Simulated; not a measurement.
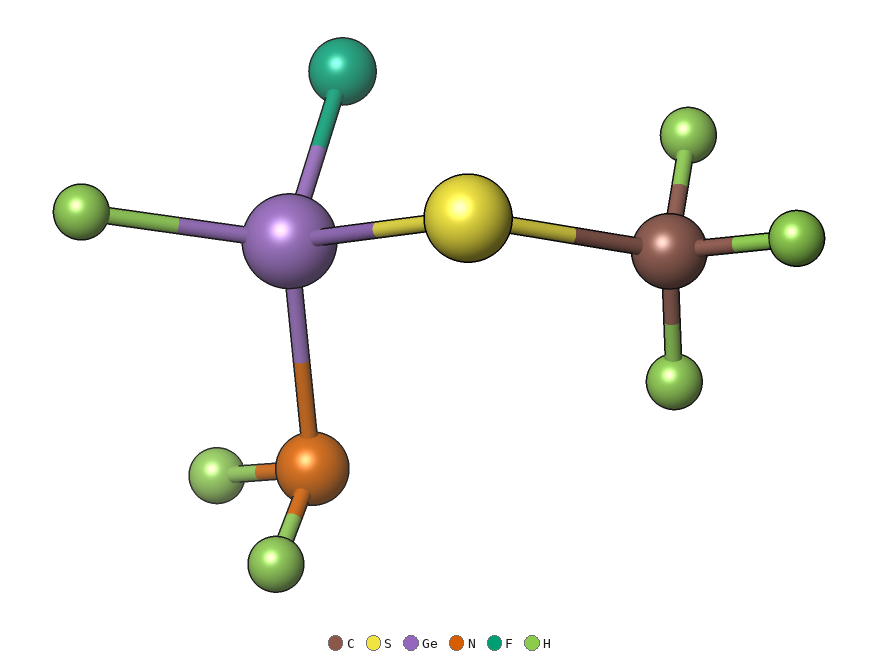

Starting geometry of the run.

The calculation was set up as follows.

```yaml
crystal:
  periodic: [false, false, false]
  atoms:
    - {symbol: C, position_ang: [-0.051700, 1.294300, -1.336500]}
    - {symbol: S, position_ang: [1.399100, 0.987500, -0.386900]}
    - {symbol: Ge, position_ang: [0.301500, -0.255500, 1.103000]}
    - {symbol: N, position_ang: [-0.359200, -1.722300, 0.271700]}
    - {symbol: F, position_ang: [-0.918900, 0.687900, 1.875000]}
    - {symbol: H, position_ang: [0.163600, 2.005100, -2.208700]}
    - {symbol: H, position_ang: [-0.507600, 0.396200, -1.731500]}
    - {symbol: H, position_ang: [-0.806600, 1.883300, -0.723200]}
    - {symbol: H, position_ang: [1.347600, -0.728000, 2.229300]}
    - {symbol: H, position_ang: [-0.843200, -2.325900, 1.052200]}
    - {symbol: H, position_ang: [0.340700, -2.279500, -0.123900]}
basis:
  gaussian: {orbitals: def2-SVP}
hamiltonian: {xc: pbe, dispersion: d4}
relax: {f_tol: 0.03, max_steps: 200}
```

Command:

```sh
dft run in.yaml --threads 2 --pin off --events-out ev --progress --plain --max-ram 22528MiB --backend cpu
```

What the program printed (its end):

```
1382 factors; their error is unknown
mean field -72663.50383605 eV, -2670.3345128829 hartree, gradient 2.3e-5 eV, S^2 0.000000; 1 other end points of the search recorded, 0 dependent functions left out
the calculation of the forces begins
reference -72663.50387351 eV, -2670.3345142596 hartree; 38, 38 occupied and 84, 84 virtual orbitals, 1382 factors
Total energy: -72663.76102425 eV, -2670.3439643748 hartree
Atom 0 at    -0.110395     1.309928    -1.373951 Å, force     0.011944     0.013774    -0.028031 eV/Å
Atom 1 at     1.267853     1.243881    -0.155791 Å, force    -0.005065    -0.002329     0.002758 eV/Å
Atom 2 at     0.458812    -0.281956     1.227972 Å, force     0.004715     0.007819     0.022711 eV/Å
Atom 3 at    -0.355164    -1.596015     0.226263 Å, force    -0.000459     0.011076     0.007391 eV/Å
Atom 4 at    -0.900517     0.307357     2.186735 Å, force    -0.009223     0.004966    -0.007226 eV/Å
Atom 5 at     0.332744     1.597396    -2.346399 Å, force    -0.009120    -0.004780     0.010398 eV/Å
Atom 6 at    -0.591167     0.316516    -1.460060 Å, force     0.004020    -0.008893     0.008146 eV/Å
Atom 7 at    -0.857411     2.067585    -1.071310 Å, force    -0.002353     0.002260     0.006030 eV/Å
Atom 8 at     1.570000    -0.645559     2.250624 Å, force     0.004096    -0.006259    -0.009310 eV/Å
Atom 9 at    -1.048300    -2.131598     0.761414 Å, force     0.000052    -0.003359    -0.000731 eV/Å
Atom 10 at     0.298845    -2.244435    -0.224997 Å, force     0.001396    -0.014275    -0.012136 eV/Å
Dipole moment:     0.061603    -0.475712    -0.271407 e Å
```

Run time: the run behind this (11 atoms in its input) needed 35 s (wall time) on 2 threads of AMD EPYC 7R13. The host was shared with other jobs. The program was a development build.
